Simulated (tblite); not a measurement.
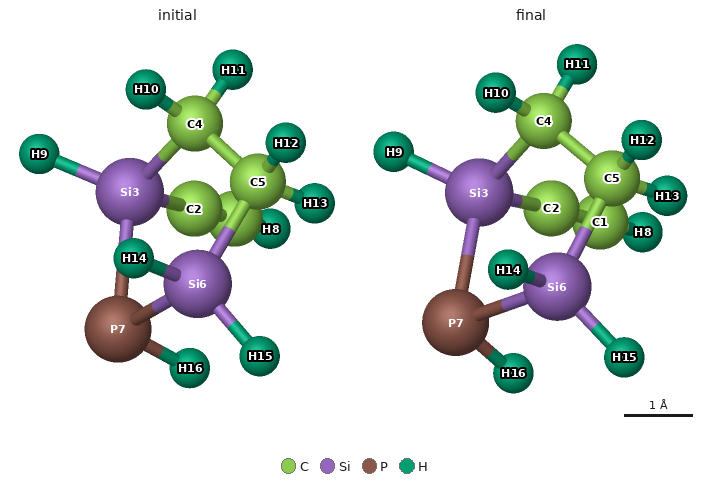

The structure of C₄H₉PSi₂ before (left) and after (right) a relaxation, at one scale.

The picture is a ball-and-stick view, seen from a free direction.

These are results of tblite, GFN2-xTB geometry optimisation, gas phase, not measurements. 

Describe what moved and what it gained.

Answer. H16 moves most after the best rigid fit: 0.46 Å. By element the largest moves are H 0.46 Å, P 0.30 Å, C 0.25 Å, Si 0.11 Å. Among the contacts that change: C5–Si6 1.875 → 1.917 Å, Si3–C4 1.888 → 1.918 Å, C4–H10 1.112 → 1.092 Å, Si6–H15 1.484 → 1.464 Å. Among the angles between lasting bonds that change: C2–Si3–P7 106.1° → 112.1°, C2–Si3–C4 111.9° → 108.3°, C2–Si3–H9 112.9° → 109.4°. After 85 geometry steps the energy has fallen by 1.89 kcal/mol. Cost: 0.69 s on 1 thread of Arm Neoverse V1, with other jobs on the host.
